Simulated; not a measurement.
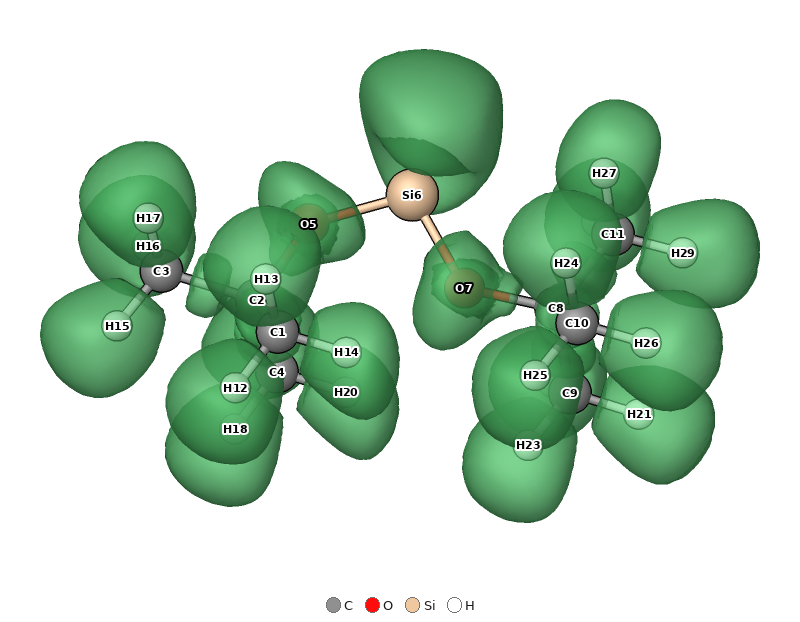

*C8H18O2Si (SMILES CC(C)(C)O[Si]OC(C)(C)C). Isosurface of the electron localisation function at 0.75 (green), seen from one side. Core shells and regions of very low density are left out.*

Geometry: PBE0-D4/def2-TZVP.

Theory: RKS PBE0-D4/def2-TZVPP.

```xyz
29

C     0.4921    0.9101    2.2276
C    -0.3498    1.8613    1.3907
C    -0.4208    3.2293    2.0478
C    -1.7468    1.3025    1.1673
O     0.2860    2.0676    0.1231
Si    0.7496    1.2112   -1.1863
O     0.3011   -0.3306   -0.7777
C     0.4323   -1.5682   -1.4756
C    -0.9268   -2.2474   -1.4112
C     1.4767   -2.3915   -0.7371
C     0.8493   -1.3573   -2.9245
H     0.0546    0.7929    3.2220
H     1.5039    1.3050    2.3433
H     0.5493   -0.0698    1.7531
H    -0.8973    3.1617    3.0286
H    -0.9972    3.9179    1.4269
H     0.5825    3.6403    2.1754
H    -2.2697    1.1981    2.1211
H    -2.3251    1.9772    0.5322
H    -1.6967    0.3247    0.6874
H    -0.8931   -3.2280   -1.8914
H    -1.6794   -1.6397   -1.9182
H    -1.2339   -2.3800   -0.3719
H     2.4471   -1.8909   -0.7677
H     1.1878   -2.5192    0.3081
H     1.5835   -3.3795   -1.1908
H     1.8245   -0.8695   -2.9908
H     0.1226   -0.7364   -3.4542
H     0.9139   -2.3200   -3.4367
```

> Describe the localisation domains.

At this value the surface marks out six regions between bonded C–C atoms (shared pairs), 18 regions around hydrogen nuclei, two regions on O in which the atom's valence shell and bonds are merged and one lobe on Si, pointing away from the bonds (lone pairs).

Values along some short contacts:
C–O (1.43 Å): the ELF peaks at about 0.85 between the atoms, as expected for a polar covalent bond. C–C (1.52 Å): the ELF peaks at about 0.95 between the atoms, as expected for a shared electron pair.

The PBE0-D4/def2-TZVPP single point behind this (29 atoms in its input) took 11 s on one NVIDIA H100 GPU, with 4 threads of AMD EPYC 7R13. Launch command: `dft run in.yaml --threads 4 --pin off --events-out ev --progress --plain --max-ram 66560MiB --backend cuda --devices 0, --max-vram 37GiB`. The host and GPU were shared, and the program was a development build.
